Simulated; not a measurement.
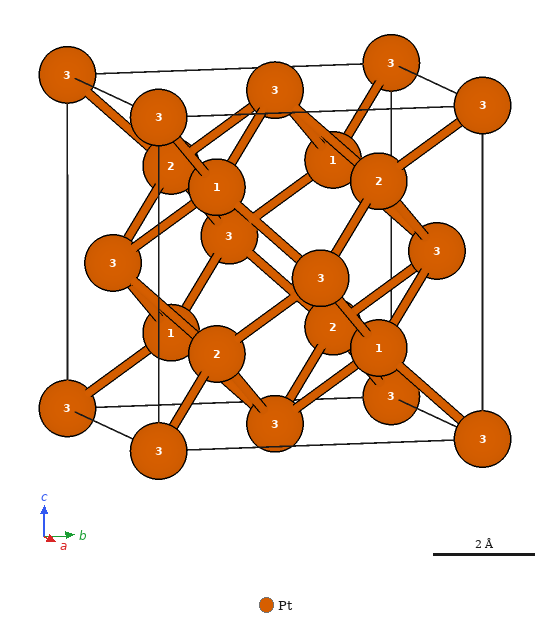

Fig. 1: The starting structure (ball-and-stick view of the cell 4 times as large as that of the calculation, set on its symmetry axes, seen slightly off an axis; atoms are numbered from 1 in the order of the input). An atom can appear more than once, as a periodic image.

**Run report: Pt, geometry relaxation (part 1 of 2)**

The run: geometry relaxation of Pt (Fm-3m, 3 atoms in the cell). Method and program: DFT PBE, scalar-relativistic, plane waves, PAW, no spin polarisation.

The structure was made by a generator, so it may or may not be a known phase. Figures and captions count atoms from 1; the log counts them from 0 in places.

### Input file
```yaml
crystal:
  lattice:
    - [0.0, 3.33297893, 3.33297893]
    - [3.33297893, 0.0, 3.33297893]
    - [3.33297893, 3.33297893, 0.0]
  atoms:
    - { symbol: Pt, position: [0.25, 0.25, 0.25] }
    - { symbol: Pt, position: [0.75, 0.75, 0.75] }
    - { symbol: Pt, position: [0.0, 0.0, 0.0] }
basis:
  ecutwfc: 420
kpoints:
  mp_grid: { grid: [4, 4, 4] }
hamiltonian:
  xc: pbe
scf:
  occupations: { method: gaussian, width: 0.1 }
  lower_state_search: "off"
output:
  forces: true
  stress: true
  eigenvalues: true
relax:
  adjacent_minimum: "off"
  f_tol: 0.04
  max_steps: 70
  cell: { stress_tol: 0.4 }
```

Run on 1 thread of Arm Neoverse N1, 54 GiB of memory available, shared host.

Launched with:
```bash
dft run input.yaml --threads 1 --pin off --max-ram 2560MiB --backend cpu --events-out ev --progress --plain --runs-dir out
```

### The program's output
```
Engine: dft, aarch64-unknown-linux-gnu
Pseudopotentials: kind: paw
Pseudopotential: Pt, paw, valence charge 18, recommended cutoff 420 eV (normal), Pt.paw
Functional definition: PBE
  parameter kappa = 0.804
  parameter beta = 0.06672455060314922
  exchange = pbe_x(kappa = kappa, mu = beta*pi^2/3)
  correlation = pbe_c(beta = beta)
Crystal: 3 atoms, lattice volume = 74.050 Å³
Basis set: ecut = 420 eV, 1459 PW (Γ), exchange–correlation on 64×64×64 points (8 copies of the dense FFT grid, shifted against one another)
Bands: 33, of which v1, the nominal top of the filled ones, is band 27 counted from 1 (26 counted from 0)
Symmetry: 48 space group operations
Space group: Fm-3m (ITA 225), of the structure as read, at distance tolerance 4.2e-5 Å
k-points: 8 of 64
Non-local potential: Pt, projectors of the file, l = 0: 3, l = 1: 2, l = 2: 2, l = 3: 1
PAW form: soft (Blöchl's): semilocal exchange-correlation on the pseudo side does not see the compensation charge
PAW one-centre angular grid: Pt, 590 points (default); XC on 64 Gauss nodes
Initial density: superposition of atomic densities (neutral atoms: chi_scale 0, normalization atom), corrected by the library's trained network
Initial wavefunctions: pseudopotential atomic-orbital guess
Functional: x = pbe(κ = 0.804, μ = 0.2195149727645171), c = pbe(β = 0.06672455060314922)
SCF iter   1: F=—  HF=-37565.933279 eV  |F-HF|=—  |Δ(HF+E_count)|=         —  Δρ=8.58e-3  dr2=2.70e-2  ethr=1.77e-3  ⟨swp⟩=5.1  Hψ=865  notcnv=0  defer=2
preconditioner: auto → LDOS  [metal: Δε(μ)=0.020 eV  Ē_g=6.078 eV  σ=0.100 eV  W_gap=0.11  n_scr=14 (ndim 8)  ℏωp=23.6 eV  f_vac=0.077  D(μ)=12.10/eV (n_scr^D=180)  β→1.0]
SCF iter   2: F=—  HF=-37565.933449 eV  |F-HF|=—  |Δ(HF+E_count)|=   1.70e-4  Δρ=2.92e-3  dr2=1.20e-2  ethr=5.00e-5  ⟨swp⟩=2.4  Hψ=424  notcnv=0  defer=4
SCF iter   3: F=—  HF=-37565.932958 eV  |F-HF|=—  |Δ(HF+E_count)|=   4.91e-4  Δρ=2.00e-3  dr2=6.11e-3  ethr=2.22e-5  ⟨swp⟩=1.0  Hψ=255  notcnv=0  defer=4
SCF iter   4: F=—  HF=-37565.932527 eV  |F-HF|=—  |Δ(HF+E_count)|=   4.32e-4  Δρ=1.11e-3  dr2=1.32e-3  ethr=1.13e-5  ⟨swp⟩=1.2  Hψ=271  notcnv=0  defer=4
SCF iter   5: F=—  HF=-37565.932325 eV  |F-HF|=—  |Δ(HF+E_count)|=   2.02e-4  Δρ=1.71e-4  dr2=4.04e-5  ethr=2.45e-6  ⟨swp⟩=2.6  Hψ=413  notcnv=0  defer=4
SCF iter   6: F=—  HF=-37565.932335 eV  |F-HF|=—  |Δ(HF+E_count)|=   1.06e-5  Δρ=3.88e-5  dr2=1.85e-6  ethr=7.48e-8  ⟨swp⟩=2.0  Hψ=343  notcnv=0  defer=4
SCF iter   7: F=-37565.932336 eV  HF=-37565.932336 eV  |F-HF|=3.45e-8  |Δ(HF+E_count)|=   4.18e-7  Δρ=8.82e-6  dr2=6.98e-8  ethr=1.85e-10  ⟨swp⟩=7.1  Hψ=1151  notcnv=0
SCF 1 converged in 7 iterations: F = -37565.932336 eV  dr2 = 6.98e-8
  greatest PAW one-centre occupation: 1.000 electrons in one spin orbital (limit 2), on the Pt atom at site 2 (counted from 0), in its partial waves of l = 0
relax step   1: F+E_penalty+E_count = -37565.93233579 eV  Δ(F+E_penalty+E_count) = +0.000e0 eV  max|allowed force component| = 2.159e-17 eV/Å  Δτ_max = 0.0000 Å  P = -23.722 GPa  Ω = 74.050 Å³  (7 SCF iters, dr2 threshold 1.00e-7 eV, accepted)
Crystal: 3 atoms, lattice volume = 63.740 Å³
Basis set: ecut = 420 eV, 1243 PW (Γ), exchange–correlation on 64×64×64 points (8 copies of the dense FFT grid, shifted against one another)
Initial density: handed on by an earlier stage of this run
Initial wavefunctions: those handed on with the density
iter 1 solved again at ethr=1.73e-4 eV; its pass at ethr=3.10e-3 eV (dr2=9.34e-2 eV) is discarded
SCF iter   1: F=—  HF=-37567.321061 eV  |F-HF|=—  |Δ(HF+E_count)|=         —  Δρ=1.23e-2  dr2=9.52e-2  ethr=1.73e-4  ⟨swp⟩=1.0  Hψ=1267  notcnv=0
preconditioner: auto → LDOS  [metal: Δε(μ)=0.048 eV  Ē_g=6.993 eV  σ=0.100 eV  W_gap=0.26  n_scr=14 (ndim 8)  ℏωp=25.5 eV  f_vac=0.057  D(μ)=8.45/eV (n_scr^D=136)  β→1.0]
SCF iter   2: F=—  HF=-37567.302068 eV  |F-HF|=—  |Δ(HF+E_count)|=   1.90e-2  Δρ=6.75e-3  dr2=2.44e-2  ethr=1.73e-4  ⟨swp⟩=2.4  Hψ=459  notcnv=0
SCF iter   3: F=—  HF=-37567.297460 eV  |F-HF|=—  |Δ(HF+E_count)|=   4.61e-3  Δρ=1.60e-3  dr2=2.17e-3  ethr=4.52e-5  ⟨swp⟩=2.5  Hψ=488  notcnv=0
SCF iter   4: F=—  HF=-37567.297099 eV  |F-HF|=—  |Δ(HF+E_count)|=   3.61e-4  Δρ=6.46e-4  dr2=5.00e-4  ethr=4.01e-6  ⟨swp⟩=2.4  Hψ=397  notcnv=0  defer=1
SCF iter   5: F=—  HF=-37567.297051 eV  |F-HF|=—  |Δ(HF+E_count)|=   4.85e-5  Δρ=2.96e-4  dr2=1.05e-4  ethr=9.26e-7  ⟨swp⟩=1.0  Hψ=259  notcnv=0  defer=1
SCF iter   6: F=—  HF=-37567.297047 eV  |F-HF|=—  |Δ(HF+E_count)|=   3.44e-6  Δρ=4.37e-5  dr2=1.43e-6  ethr=1.95e-7  ⟨swp⟩=1.2  Hψ=262  notcnv=0  defer=1
SCF iter   7: F=-37567.297047 eV  HF=-37567.297047 eV  |F-HF|=3.67e-8  |Δ(HF+E_count)|=   2.44e-7  Δρ=1.04e-5  dr2=7.89e-8  ethr=5.56e-10  ⟨swp⟩=7.2  Hψ=1084  notcnv=0
SCF 2 converged in 7 iterations: F = -37567.297047 eV  dr2 = 7.89e-8
relax step   2: F+E_penalty+E_count = -37567.29704727 eV  Δ(F+E_penalty+E_count) = -1.365e0 eV  max|allowed force component| = 1.634e-16 eV/Å  Δτ_max = 0.0000 Å  P = -16.785 GPa  Ω = 63.740 Å³  energy of the carried Pulay correction = +2.565e-3 eV  (7 SCF iters, dr2 threshold 3.00e-7 eV, accepted)
Crystal: 3 atoms, lattice volume = 54.434 Å³
Basis set: ecut = 420 eV, 1067 PW (Γ), exchange–correlation on 64×64×64 points (8 copies of the dense FFT grid, shifted against one another)
iter 1 solved again at ethr=8.57e-5 eV; its pass at ethr=3.10e-3 eV (dr2=4.63e-2 eV) is discarded
SCF iter   1: F=—  HF=-37567.745402 eV  |F-HF|=—  |Δ(HF+E_count)|=         —  Δρ=1.08e-2  dr2=4.66e-2  ethr=8.57e-5  ⟨swp⟩=1.1  Hψ=1403  notcnv=0
preconditioner: auto → LDOS  [metal: Δε(μ)=0.059 eV  Ē_g=8.204 eV  σ=0.100 eV  W_gap=0.32  n_scr=14 (ndim 8)  ℏωp=27.6 eV  f_vac=0.035  D(μ)=7.44/eV (n_scr^D=112)  β→1.0]
SCF iter   2: F=—  HF=-37567.737590 eV  |F-HF|=—  |Δ(HF+E_count)|=   7.81e-3  Δρ=4.51e-3  dr2=8.46e-3  ethr=8.57e-5  ⟨swp⟩=2.0  Hψ=431  notcnv=0
SCF iter   3: F=—  HF=-37567.736257 eV  |F-HF|=—  |Δ(HF+E_count)|=   1.33e-3  Δρ=1.28e-3  dr2=9.30e-4  ethr=1.57e-5  ⟨swp⟩=2.0  Hψ=446  notcnv=0
SCF iter   4: F=—  HF=-37567.736021 eV  |F-HF|=—  |Δ(HF+E_count)|=   2.36e-4  Δρ=3.85e-4  dr2=1.18e-4  ethr=1.72e-6  ⟨swp⟩=2.0  Hψ=359  notcnv=0
SCF iter   5: F=—  HF=-37567.736001 eV  |F-HF|=—  |Δ(HF+E_count)|=   1.95e-5  Δρ=1.74e-4  dr2=2.83e-5  ethr=2.19e-7  ⟨swp⟩=2.1  Hψ=356  notcnv=0
SCF iter   6: F=—  HF=-37567.735998 eV  |F-HF|=—  |Δ(HF+E_count)|=   3.79e-6  Δρ=4.05e-5  dr2=1.17e-6  ethr=5.24e-8  ⟨swp⟩=1.6  Hψ=271  notcnv=0
SCF iter   7: F=-37567.735998 eV  HF=-37567.735998 eV  |F-HF|=2.12e-8  |Δ(HF+E_count)|=   7.71e-8  Δρ=8.53e-6  dr2=4.29e-8  ethr=5.56e-10  ⟨swp⟩=5.1  Hψ=993  notcnv=0
SCF 3 converged in 7 iterations: F = -37567.735998 eV  dr2 = 4.29e-8
relax step   3: F+E_penalty+E_count = -37567.73599756 eV  Δ(F+E_penalty+E_count) = -4.390e-1 eV  max|allowed force component| = 1.156e-16 eV/Å  Δτ_max = 0.0000 Å  P = +5.820 GPa  Ω = 54.434 Å³  energy of the carried Pulay correction = +5.235e-3 eV  (7 SCF iters, dr2 threshold 3.00e-7 eV, accepted)
Crystal: 3 atoms, lattice volume = 56.559 Å³
iter 1 solved again at ethr=3.73e-6 eV; its pass at ethr=3.10e-3 eV (dr2=2.02e-3 eV) is discarded
SCF iter   1: F=—  HF=-37567.761142 eV  |F-HF|=—  |Δ(HF+E_count)|=         —  Δρ=2.48e-3  dr2=2.23e-3  ethr=3.73e-6  ⟨swp⟩=2.4  Hψ=1401  notcnv=0
preconditioner: auto → LDOS  [metal: Δε(μ)=0.055 eV  Ē_g=7.923 eV  σ=0.100 eV  W_gap=0.30  n_scr=14 (ndim 8)  ℏωp=27.0 eV  f_vac=0.042  D(μ)=7.65/eV (n_scr^D=112)  β→1.0]
SCF iter   2: F=—  HF=-37567.760898 eV  |F-HF|=—  |Δ(HF+E_count)|=   2.44e-4  Δρ=8.10e-4  dr2=2.75e-4  ethr=3.73e-6  ⟨swp⟩=2.0  Hψ=386  notcnv=0
SCF iter   3: F=—  HF=-37567.760865 eV  |F-HF|=—  |Δ(HF+E_count)|=   3.21e-5  Δρ=3.31e-4  dr2=5.89e-5  ethr=5.09e-7  ⟨swp⟩=2.0  Hψ=454  notcnv=0
SCF iter   4: F=—  HF=-37567.760848 eV  |F-HF|=—  |Δ(HF+E_count)|=   1.75e-5  Δρ=1.03e-4  dr2=6.05e-6  ethr=1.09e-7  ⟨swp⟩=2.6  Hψ=446  notcnv=0
SCF iter   5: F=-37567.760846 eV  HF=-37567.760846 eV  |F-HF|=1.68e-7  |Δ(HF+E_count)|=   1.87e-6  Δρ=1.82e-5  dr2=2.01e-7  ethr=5.56e-10  ⟨swp⟩=3.4  Hψ=1117  notcnv=0
SCF 4 converged in 5 iterations: F = -37567.760846 eV  dr2 = 2.01e-7
relax step   4: F+E_penalty+E_count = -37567.76084590 eV  Δ(F+E_penalty+E_count) = -2.485e-2 eV  max|allowed force component| = 2.066e-16 eV/Å  Δτ_max = 0.0000 Å  P = -1.676 GPa  Ω = 56.559 Å³  energy of the carried Pulay correction = +4.591e-3 eV  (5 SCF iters, dr2 threshold 3.00e-7 eV, accepted)
Crystal: 3 atoms, lattice volume = 56.041 Å³
iter 1 solved again at ethr=1.35e-7 eV; its pass at ethr=3.10e-3 eV (dr2=7.27e-5 eV) is discarded
SCF iter   1: F=—  HF=-37567.763772 eV  |F-HF|=—  |Δ(HF+E_count)|=         —  Δρ=5.96e-4  dr2=1.30e-4  ethr=1.35e-7  ⟨swp⟩=3.4  Hψ=1372  notcnv=0
eigensolver tolerance schedule calibrated: the retry pair's looser diagonalisation under-reported the residual by θ = 0.44 (0.10/decade); ethr = c·dr2/N_el runs at the constant in force after the calibration composes with the one it found (an armed cap, an earlier calibration), c = 9.8e-2
preconditioner: auto → LDOS  [metal: Δε(μ)=0.056 eV  Ē_g=7.990 eV  σ=0.100 eV  W_gap=0.31  n_scr=14 (ndim 8)  ℏωp=27.2 eV  f_vac=0.038  D(μ)=7.60/eV (n_scr^D=112)  β→1.0]
SCF iter   2: F=—  HF=-37567.763757 eV  |F-HF|=—  |Δ(HF+E_count)|=   1.52e-5  Δρ=2.02e-4  dr2=1.70e-5  ethr=1.35e-7  ⟨swp⟩=2.2  Hψ=411  notcnv=0
SCF iter   3: F=—  HF=-37567.763755 eV  |F-HF|=—  |Δ(HF+E_count)|=   1.38e-6  Δρ=7.74e-5  dr2=3.21e-6  ethr=3.08e-8  ⟨swp⟩=2.0  Hψ=449  notcnv=0
SCF iter   4: F=—  HF=-37567.763754 eV  |F-HF|=—  |Δ(HF+E_count)|=   9.61e-7  Δρ=2.27e-5  dr2=3.01e-7  ethr=5.82e-9  ⟨swp⟩=2.6  Hψ=458  notcnv=0
SCF iter   5: F=-37567.763754 eV  HF=-37567.763754 eV  |F-HF|=1.43e-8  |Δ(HF+E_count)|=   8.80e-8  Δρ=4.63e-6  dr2=1.63e-8  ethr=5.44e-10  ⟨swp⟩=4.0  Hψ=840  notcnv=0
SCF 5 converged in 5 iterations: F = -37567.763754 eV  dr2 = 1.63e-8
relax step   5: F+E_penalty+E_count = -37567.76375409 eV  Δ(F+E_penalty+E_count) = -2.908e-3 eV  max|allowed force component| = 1.064e-16 eV/Å  Δτ_max = 0.0000 Å  P = -0.012 GPa  Ω = 56.041 Å³  energy of the carried Pulay correction = +4.746e-3 eV  (5 SCF iters, dr2 threshold 3.00e-7 eV, accepted)
Basis set: ecut = 420 eV, 1067 PW (Γ), exchange–correlation on 60×60×60 points (8 copies of the dense FFT grid, shifted against one another)
Initial wavefunctions: pseudopotential atomic-orbital guess (no wavefunctions were taken with the density)
iter 1 solved again at ethr=1.29e-7 eV; its pass at ethr=3.10e-3 eV (dr2=6.99e-5 eV) is discarded
SCF iter   1: F=—  HF=-37567.757952 eV  |F-HF|=—  |Δ(HF+E_count)|=         —  Δρ=7.22e-4  dr2=4.26e-5  ethr=1.29e-7  ⟨swp⟩=3.6  Hψ=1631  notcnv=0
preconditioner: auto → LDOS  [metal: Δε(μ)=0.056 eV  Ē_g=7.991 eV  σ=0.100 eV  W_gap=0.31  n_scr=14 (ndim 8)  ℏωp=27.2 eV  f_vac=0.041  D(μ)=7.60/eV (n_scr^D=112)  β→1.0]
SCF iter   2: F=—  HF=-37567.757981 eV  |F-HF|=—  |Δ(HF+E_count)|=   2.92e-5  Δρ=1.24e-4  dr2=4.83e-6  ethr=7.89e-8  ⟨swp⟩=2.0  Hψ=480  notcnv=0
SCF iter   3: F=—  HF=-37567.757972 eV  |F-HF|=—  |Δ(HF+E_count)|=   8.93e-6  Δρ=4.18e-5  dr2=9.09e-7  ethr=8.95e-9  ⟨swp⟩=2.0  Hψ=482  notcnv=0
SCF iter   4: F=—  HF=-37567.757972 eV  |F-HF|=—  |Δ(HF+E_count)|=   2.21e-7  Δρ=8.17e-6  dr2=5.02e-8  ethr=1.68e-9  ⟨swp⟩=2.1  Hψ=399  notcnv=0
SCF iter   5: F=—  HF=-37567.757972 eV  |F-HF|=—  |Δ(HF+E_count)|=   4.02e-9  Δρ=3.86e-6  dr2=1.50e-8  ethr=9.30e-11  ⟨swp⟩=1.9  Hψ=354  notcnv=0
SCF iter   6: F=-37567.757972 eV  HF=-37567.757972 eV  |F-HF|=3.20e-10  |Δ(HF+E_count)|=   2.12e-9  Δρ=7.30e-7  dr2=3.68e-10  ethr=3.56e-12  ⟨swp⟩=3.0  Hψ=895  notcnv=0
SCF 6 converged in 6 iterations: F = -37567.757972 eV  dr2 = 3.68e-10
relax step   6: F+E_penalty+E_count = -37567.75797162 eV  Δ(F+E_penalty+E_count) = +5.782e-3 eV  max|allowed force component| = 1.604e-16 eV/Å  Δτ_max = 0.0000 Å  P = -0.014 GPa  Ω = 56.041 Å³  stress off target by 1.38e-2 GPa  SCF on the basis re-selected at this cell (its energy is not comparable with the rows above)  (6 SCF iters)
```

Timing: the PBE cell relaxation behind this (3 atoms in its input) needed 13 s of wall time on one thread of Arm Neoverse N1. The machine was shared with other jobs. The program was a development build.
